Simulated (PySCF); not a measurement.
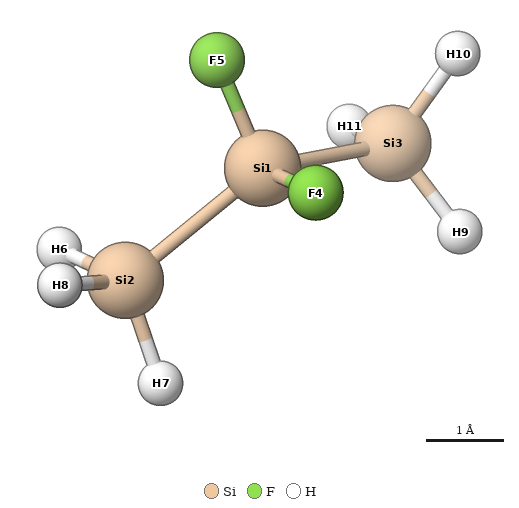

Fig. 1: The input geometry (ball-and-stick view, seen at a tilt; atoms are numbered from 1 in the order of the input).

## Si$_{3}$H$_{6}$F$_{2}$: geometry relaxation

- system: Si$_{3}$H$_{6}$F$_{2}$, SMILES F[Si](F)([SiH3])[SiH3]
- method: PBE0-D3(BJ)/def2-SVP geometry optimisation, gas phase (PySCF 2.14.0)

The input
```
{"job": {"xc": "PBE0", "basis": "def2-SVP", "d3": "d3bj", "grid": 2, "kind": "geom", "shake": 0.01}, "charge": 0, "multiplicity": 1}
Si     0.377987     0.204001     0.528751
Si     0.548871     1.442411    -1.435574
Si    -0.919975    -1.673216     0.916178
F      0.019524     1.287067     1.693217
F      1.862480    -0.094322     1.015688
H      1.160411     0.620532    -2.478854
H     -0.765884     1.839688    -1.909449
H      1.374095     2.672087    -1.324974
H     -2.329934    -1.331963     0.943164
H     -0.609633    -2.346797     2.203031
H     -0.685255    -2.647988    -0.140879
```

The first line tells a small driver script what to run in PySCF; the rest is the geometry in Å.

Machine: 1 CPU thread, shared host.

Run as:
```bash
OMP_NUM_THREADS=1 python <driver script> task.json out
```

Log
```
step   0  E = -1070.87667584  max force = 0.031356
step   1  E = -1070.88680710  max force = 0.005329
step   2  E = -1070.88704556  max force = 0.002315
step   3  E = -1070.88713479  max force = 0.000495
step   4  E = -1070.88717393  max force = 0.000849
step   5  E = -1070.88722446  max force = 0.001004
step   6  E = -1070.88724428  max force = 0.000477
step   7  E = -1070.88725829  max force = 0.000205
optimisation converged
```

Trajectory as extended XYZ (Å, eV, eV/Å), 8 frames, from step=0 to step=7
```
11
Properties=species:S:1:pos:R:3:forces:R:3 step=0 energy=-29140.03861
Si    0.3780    0.2040    0.5288   -0.4040   1.0939   0.6716
Si    0.5489    1.4424   -1.4356    0.2352   0.0047  -0.0145
Si   -0.9200   -1.6732    0.9162    0.2468  -0.2354   0.2458
F     0.0195    1.2871    1.6932   -0.7429   0.2370  -0.0154
F     1.8625   -0.0943    1.0157    1.6124  -0.8528  -0.0601
H     1.1604    0.6205   -2.4788    0.2591  -0.4541  -0.4438
H    -0.7659    1.8397   -1.9095   -0.8161   0.1871  -0.2036
H     1.3741    2.6721   -1.3250    0.1155   0.0684   0.3207
H    -2.3299   -1.3320    0.9432   -0.8243   0.3025  -0.0803
H    -0.6096   -2.3468    2.2030    0.2162   0.1207   0.1915
H    -0.6853   -2.6480   -0.1409    0.1020  -0.4719  -0.6119
11
Properties=species:S:1:pos:R:3:forces:R:3 step=1 energy=-29140.31429
Si    0.4391    0.2588    0.6158    0.1783   0.1560   0.2740
Si    0.5177    1.3898   -1.4340    0.0814  -0.0009  -0.0176
Si   -0.9079   -1.6390    0.8721    0.0735  -0.0549   0.0570
F    -0.0285    1.3381    1.7477   -0.0361  -0.0775  -0.1143
F     1.9685   -0.1374    1.0285   -0.1635  -0.0127  -0.1406
H     1.1233    0.5167   -2.4798    0.0501  -0.0611  -0.0151
H    -0.8548    1.7594   -1.8774   -0.1067   0.0380   0.0277
H     1.3490    2.6177   -1.2601   -0.0045   0.0177  -0.0157
H    -2.3432   -1.2472    0.8577   -0.0973   0.0579  -0.0014
H    -0.5684   -2.2818    2.1759   -0.0184  -0.0149   0.0222
H    -0.6620   -2.6033   -0.2361    0.0431  -0.0476  -0.0761
11
Properties=species:S:1:pos:R:3:forces:R:3 step=2 energy=-29140.32078
Si    0.4420    0.2673    0.6252    0.0666   0.0687   0.1190
Si    0.5162    1.3869   -1.4322    0.0065  -0.0132  -0.0332
Si   -0.9020   -1.6382    0.8726    0.0117  -0.0294   0.0017
F    -0.0328    1.3454    1.7514   -0.0105  -0.0387  -0.0443
F     1.9705   -0.1366    1.0190   -0.0607  -0.0010  -0.0519
H     1.1199    0.4973   -2.4705    0.0054  -0.0081   0.0163
H    -0.8678    1.7542   -1.8591   -0.0068   0.0097   0.0192
H     1.3465    2.6186   -1.2761   -0.0071   0.0034  -0.0186
H    -2.3409   -1.2377    0.8483   -0.0007   0.0078  -0.0049
H    -0.5765   -2.2898    2.1770   -0.0197  -0.0057  -0.0022
H    -0.6428   -2.5959   -0.2453    0.0153   0.0065  -0.0011
11
Properties=species:S:1:pos:R:3:forces:R:3 step=3 energy=-29140.32321
Si    0.4464    0.2779    0.6384   -0.0169  -0.0011  -0.0084
Si    0.5106    1.3814   -1.4295   -0.0254  -0.0099  -0.0023
Si   -0.8934   -1.6352    0.8715   -0.0051   0.0086  -0.0164
F    -0.0344    1.3538    1.7606    0.0071  -0.0014   0.0131
F     1.9748   -0.1305    1.0159    0.0210   0.0080   0.0168
H     1.1064    0.4738   -2.4571   -0.0095   0.0027   0.0076
H    -0.8805    1.7456   -1.8398    0.0174  -0.0025  -0.0013
H     1.3406    2.6165   -1.3020   -0.0005  -0.0005  -0.0125
H    -2.3323   -1.2310    0.8306    0.0176  -0.0116  -0.0078
H    -0.5895   -2.2994    2.1745   -0.0102  -0.0026  -0.0019
H    -0.6162   -2.5813   -0.2530    0.0047   0.0101   0.0130
11
Properties=species:S:1:pos:R:3:forces:R:3 step=4 energy=-29140.32427
Si    0.4505    0.2858    0.6491   -0.0344  -0.0218  -0.0436
Si    0.5035    1.3761   -1.4268   -0.0238  -0.0014   0.0110
Si   -0.8858   -1.6316    0.8693   -0.0057   0.0156  -0.0143
F    -0.0327    1.3600    1.7707    0.0109   0.0104   0.0268
F     1.9800   -0.1210    1.0213    0.0353   0.0122   0.0323
H     1.0900    0.4551   -2.4474   -0.0111   0.0015   0.0003
H    -0.8907    1.7381   -1.8279    0.0140  -0.0063  -0.0076
H     1.3349    2.6125   -1.3237    0.0024  -0.0030  -0.0064
H    -2.3245   -1.2291    0.8117    0.0133  -0.0122  -0.0086
H    -0.6000   -2.3046    2.1717   -0.0040   0.0007  -0.0004
H    -0.5925   -2.5696   -0.2577    0.0030   0.0044   0.0105
11
Properties=species:S:1:pos:R:3:forces:R:3 step=5 energy=-29140.32565
Si    0.4579    0.2999    0.6676   -0.0278  -0.0306  -0.0516
Si    0.4881    1.3659   -1.4217   -0.0083   0.0117   0.0159
Si   -0.8709   -1.6248    0.8642   -0.0026   0.0093  -0.0049
F    -0.0283    1.3714    1.7896    0.0068   0.0162   0.0252
F     1.9903   -0.0978    1.0378    0.0237   0.0135   0.0284
H     1.0546    0.4210   -2.4314   -0.0085  -0.0017  -0.0066
H    -0.9104    1.7240   -1.8087    0.0018  -0.0081  -0.0087
H     1.3240    2.6021   -1.3628    0.0052  -0.0052   0.0029
H    -2.3091   -1.2292    0.7716    0.0025  -0.0062  -0.0080
H    -0.6184   -2.3096    2.1670    0.0039   0.0056   0.0032
H    -0.5452   -2.5512   -0.2630    0.0032  -0.0045   0.0044
11
Properties=species:S:1:pos:R:3:forces:R:3 step=6 energy=-29140.32619
Si    0.4605    0.3061    0.6745   -0.0091  -0.0159  -0.0245
Si    0.4795    1.3616   -1.4201    0.0017   0.0123   0.0078
Si   -0.8626   -1.6226    0.8619    0.0012  -0.0011   0.0011
F    -0.0276    1.3769    1.7968   -0.0017   0.0088   0.0093
F     1.9946   -0.0826    1.0489    0.0044   0.0075   0.0101
H     1.0340    0.4062   -2.4267   -0.0040  -0.0020  -0.0055
H    -0.9207    1.7185   -1.8010   -0.0034  -0.0044  -0.0037
H     1.3196    2.5955   -1.3797    0.0041  -0.0039   0.0046
H    -2.3009   -1.2336    0.7482   -0.0017  -0.0017  -0.0060
H    -0.6255   -2.3066    2.1679    0.0041   0.0067   0.0045
H    -0.5182   -2.5480   -0.2605    0.0044  -0.0064   0.0024
11
Properties=species:S:1:pos:R:3:forces:R:3 step=7 energy=-29140.32657
Si    0.4602    0.3097    0.6759    0.0082   0.0037   0.0071
Si    0.4730    1.3602   -1.4207    0.0068   0.0065  -0.0022
Si   -0.8555   -1.6236    0.8617    0.0049  -0.0089   0.0048
F    -0.0312    1.3806    1.7974   -0.0105  -0.0013  -0.0075
F     1.9957   -0.0691    1.0569   -0.0105  -0.0009  -0.0089
H     1.0173    0.3996   -2.4281    0.0008  -0.0007  -0.0018
H    -0.9280    1.7184   -1.7973   -0.0045   0.0015   0.0019
H     1.3184    2.5907   -1.3884    0.0014  -0.0013   0.0032
H    -2.2943   -1.2428    0.7293   -0.0030   0.0007  -0.0034
H    -0.6282   -2.2978    2.1745    0.0011   0.0061   0.0045
H    -0.4947   -2.5543   -0.2510    0.0054  -0.0053   0.0024
```

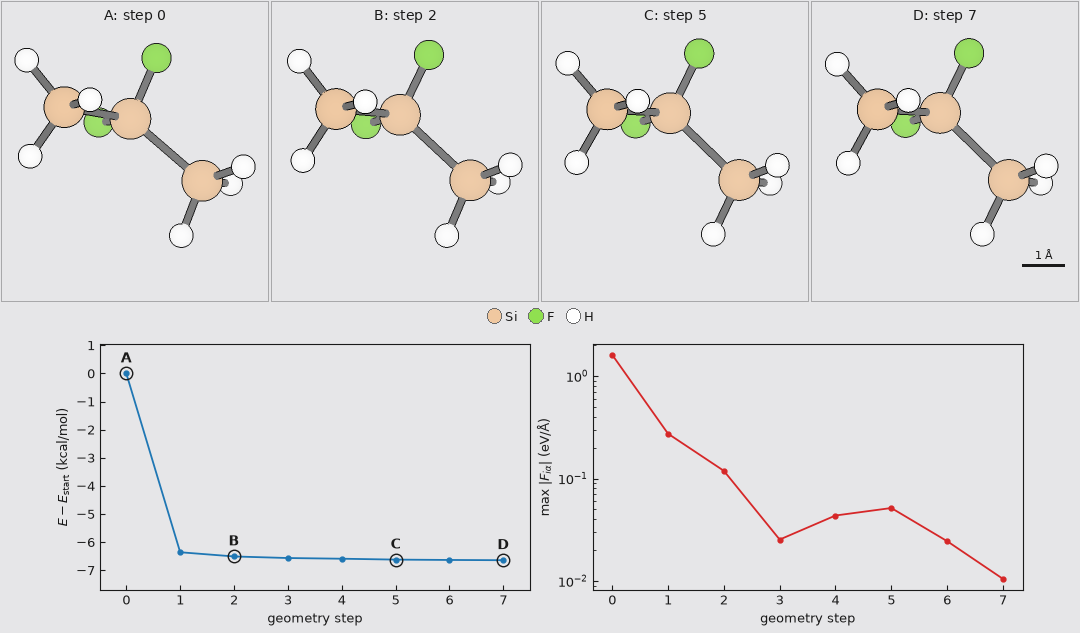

Fig. 2: Frames of the relaxation (ball-and-stick view, seen at a tilt) above the curves, on which the letters mark them (steps are counted from 0).

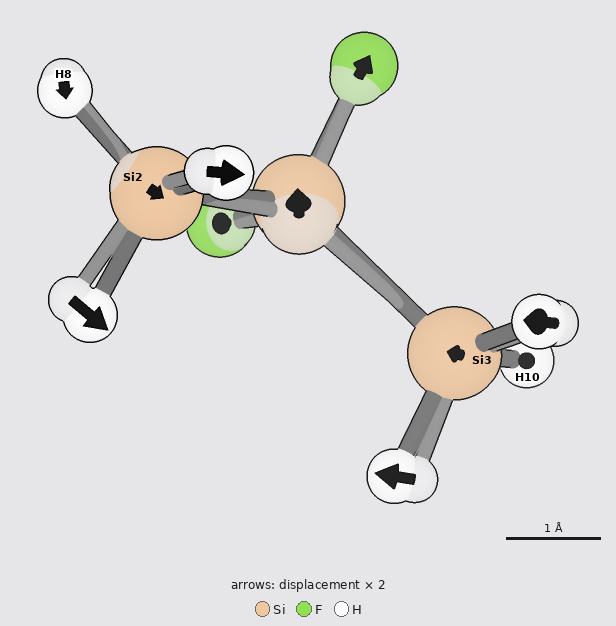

Fig. 3: Start (faint) and end (solid) with the displacements as black arrows, magnified 2 times (ball-and-stick view, seen at a tilt). The two geometries are laid on each other by the best rigid fit. The largest move after the best rigid fit is that of H6, 0.26 Å. By element the largest moves are H 0.26 Å, Si 0.20 Å, F 0.14 Å. Distances before and after: Si2–H7 1.453 → 1.494 Å, Si1–F5 1.591 → 1.627 Å, Si2–H6 1.462 → 1.495 Å, Si1–Si3 2.315 → 2.346 Å. Among the angles that change: Si2–Si1–Si3 127.9° → 116.3°, F4–Si1–F5 96.4° → 106.1°, Si1–Si2–H8 114.7° → 110.7°. After 7 geometry steps the energy has fallen by 6.64 kcal/mol. Largest force component: 1.6 eV/Å at the start, 0.011 eV/Å at the end. (Atoms are counted from 1 in the order of the input.)

Key numbers

| quantity | value |
| --- | --- |
| outcome | converged |
| total energy | −1070.887258 hartree |
| dipole moment | 1.70 D |
| point group | C1 |
| wall time | 55 s |
| peak memory | 0.58 GiB |

Hardware used: one thread of Arm Neoverse V1. The machine was shared with other jobs.
